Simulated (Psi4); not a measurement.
# CH2ClF (chlorofluoromethane) at DSD-PBEP86/aug-cc-pVDZ (density fitting for correlation)

Aim: the vertical electron affinity of CH2ClF (chlorofluoromethane) at DSD-PBEP86/aug-cc-pVDZ (density fitting for correlation), from 2 runs. 

The calculation is run with Psi4 1.11.

## 1. The molecule

CH2ClF: 5 atoms, total charge 0, spin state singlet. As SMILES, `FCCl`. The coordinates come from a PBE0-D4/def2-TZVP relaxation.

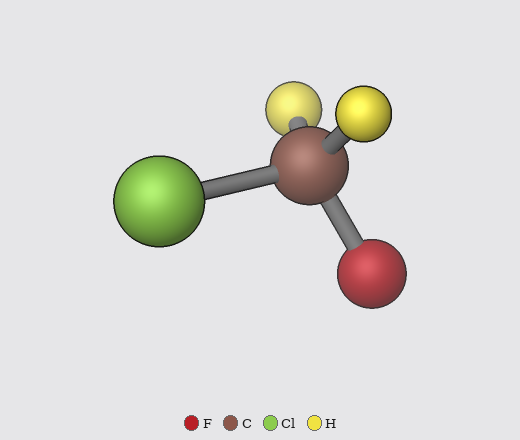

The structure, seen from a chosen angle (fluorine red, carbon brown, chlorine green, hydrogen yellow).

## 2. The energy at DSD-PBEP86/aug-cc-pVDZ (density fitting for correlation)

calc.py reads:

```python
import psi4

psi4.set_memory('2200 MB')
psi4.set_num_threads(1)
psi4.set_output_file('psi4.out', False)

mol = psi4.geometry("""
F
C 1 1.354563
Cl 2 1.766415 1 110.48425
H 2 1.089325 1 109.25586 3 -118.39153
H 2 1.089323 4 112.30057 1 121.38929
units angstrom
symmetry c1
no_reorient
no_com
""")

options = {'puream': True, 'e_convergence': 1e-09, 'd_convergence': 1e-08, 'scf_type': 'pk', 'dft_radial_points': 99, 'dft_spherical_points': 590, 'num_frozen_docc': 7}
psi4.set_options(options)

result = psi4.energy("dsd-pbep86/aug-cc-pVDZ")
print('E =', round(result, 9))
```

Run with:

```console
$ python calc.py
```

psi4.out:

```text
[...]
  Running in c1 symmetry.
[...]
  Nuclear repulsion =  101.669878363896174
[...]
  Multiplicity = 1
[...]
  Nalpha       = 17
  Nbeta        = 17
[...]
    Number of basis functions: 91
[...]
   @RKS iter   1:  -598.50625321661300   -3.41348e-01   2.64684e-03 ADIIS/DIIS
[...]
   @RKS iter  11:  -598.53357312286550   -2.04636e-12   3.10220e-09 DIIS
[...]
    Orbital Energies [Eh]
    ---------------------
    Doubly Occupied:
       1A   -103.693486     2A    -25.772318     3A    -11.021773
       4A    -10.194122     5A     -7.759815     6A     -7.754285
       7A     -7.753996     8A     -1.510798     9A     -1.061017
      10A     -0.856861    11A     -0.680777    12A     -0.672398
      13A     -0.636120    14A     -0.526195    15A     -0.496959
      16A     -0.427830    17A     -0.410766
[...]
  @RKS Final Energy:  -598.53357312286550
   => Energetics <=
    Nuclear Repulsion Energy =            101.6698783638961743
    One-Electron Energy =               -1028.8973717017427134
    Two-Electron Energy =                 341.4282527953681665
    DFT Exchange-Correlation Energy =     -12.7343325803870808
    Empirical Dispersion Energy =           0.0000000000000000
    VV10 Nonlocal Energy =                  0.0000000000000000
    Total Energy =                       -598.5335731228655050
[...]
 Multipole Moments:
 ------------------------------------------------------------------------------------
     Multipole            Electronic (a.u.)      Nuclear  (a.u.)        Total (a.u.)
 ------------------------------------------------------------------------------------
 L = 1.  Multiply by 2.5417464519 to convert [e a0] to [Debye]
 Dipole X            :          0.0000051           -0.0000052           -0.0000002
 Dipole Y            :         -1.8038883            2.4451299            0.6412415
 Dipole Z            :         -0.9479954            1.3863250            0.4383295
 Magnitude           :                                                    0.7767390
[...]
```

On the terminal:

```text
E = -598.794873168
```

Run time: 9.9 s. Hardware: 1 thread of Intel Xeon 6975P-C (Granite Rapids), shared host; peak memory 1.2 GiB.

## 3. The doublet anion

ch2clf.xyz reads:

```xyz
5
CH2ClF
F     -0.970450     0.560520     0.766500
C      0.083560     0.089320     0.058070
Cl    -0.422970    -1.232890    -0.998060
H      0.832130    -0.302600     0.745580
H      0.477720     0.885670    -0.572080
```

run.py reads:

```python
import numpy as np
from ase.calculators.psi4 import Psi4
from ase.io import read

mol = read('ch2clf.xyz')
calc = Psi4(atoms=mol, method='dsd-pbep86', basis='aug-cc-pVDZ', memory='2200MB', num_threads=1, charge=-1, multiplicity=2, label='ch2clf', reference='uks')
calc.psi4.set_options({'puream': True, 'e_convergence': 1e-09, 'd_convergence': 1e-08, 'scf_type': 'pk', 'dft_radial_points': 99, 'dft_spherical_points': 590, 'num_frozen_docc': 7, 'maxiter': 100})
mol.calc = calc

print(f'energy: {mol.get_potential_energy():.6f} eV')
```

Run with:

```console
$ python run.py
```

ch2clf.dat:

```text
[...]
  Running in c1 symmetry.
[...]
  Nuclear repulsion =  101.669889195457586
[...]
  Multiplicity = 2
[...]
  Nalpha       = 18
  Nbeta        = 17
[...]
    Number of basis functions: 91
[...]
   @UKS iter   1:  -598.33012370888628   -1.65218e-01   4.36172e-03 DIIS/ADIIS
[...]
   @UKS iter  16:  -598.50677342470647   -6.36646e-12   4.51241e-09 DIIS
[...]
   @S^2 Observed:                7.501226940E-01
[...]
    Orbital Energies [Eh]
    ---------------------
    Alpha Occupied:
       1A   -103.562188     2A    -25.636581     3A    -10.875557
       4A    -10.063041     5A     -7.628665     6A     -7.623350
       7A     -7.623051     8A     -1.375023     9A     -0.927892
      10A     -0.718249    11A     -0.540631    12A     -0.534418
      13A     -0.502175    14A     -0.386731    15A     -0.362047
      16A     -0.298185    17A     -0.278066    18A      0.039109
    Alpha Virtual:
      19A      0.125312    20A      0.155115    21A      0.176982
      22A      0.212063    23A      0.239211    24A      0.241572
      25A      0.245206    26A      0.247524    27A      0.305740
[...]
  @UKS Final Energy:  -598.50677342470647
   => Energetics <=
    Nuclear Repulsion Energy =            101.6698891954575856
    One-Electron Energy =               -1033.4609156402880217
    Two-Electron Energy =                 346.0466687315558829
    DFT Exchange-Correlation Energy =     -12.7624157114319612
    Empirical Dispersion Energy =           0.0000000000000000
    VV10 Nonlocal Energy =                  0.0000000000000000
    Total Energy =                       -598.5067734247064664
[...]
 Multipole Moments:
 ------------------------------------------------------------------------------------
     Multipole            Electronic (a.u.)      Nuclear  (a.u.)        Total (a.u.)
 ------------------------------------------------------------------------------------
 L = 1.  Multiply by 2.5417464519 to convert [e a0] to [Debye]
 Dipole X            :         -5.4002201            2.5379658           -2.8622543
 Dipole Y            :         -3.0217564            1.1537883           -1.8679681
 Dipole Z            :         -1.2725177            0.3578521           -0.9146656
 Magnitude           :                                                    3.5381376
[...]
```

Standard output:

```text
energy: -16293.386191 eV
```

Run time: 17 s. Hardware: 1 thread of Intel Xeon 6975P-C (Granite Rapids), shared host; peak memory 1.2 GiB.

## 4. Outcome

Level: DSD-PBEP86/aug-cc-pVDZ (density fitting for correlation), 7 core orbitals frozen.

| quantity | value |
| --- | --- |
| singlet CH2ClF: total energy | -598.79487 Eh |
| singlet CH2ClF: HOMO energy (SCF part's orbitals) | -11.18 eV |
| singlet CH2ClF: LUMO energy (SCF part's orbitals) | 0.61 eV |
| singlet CH2ClF: HOMO–LUMO gap (SCF part's orbitals) | 11.79 eV |
| doublet anion: total energy | -598.77090 Eh |
| doublet anion: HOMO energy (SCF part's orbitals) (highest over α and β) | 1.06 eV |
| doublet anion: LUMO energy (SCF part's orbitals) (lowest over α and β) | 3.41 eV |
| doublet anion: ⟨S²⟩ | 0.750 |
| vertical electron affinity (to the doublet anion) | -0.652 eV |

The anion lies 0.65 eV (15.0 kcal/mol) above the neutral: the electron isn't bound at this level, and such a value depends on the basis. The HOMO (doublet anion) lies at positive energy, 1.06 eV; only total energies tell whether the electron is bound.
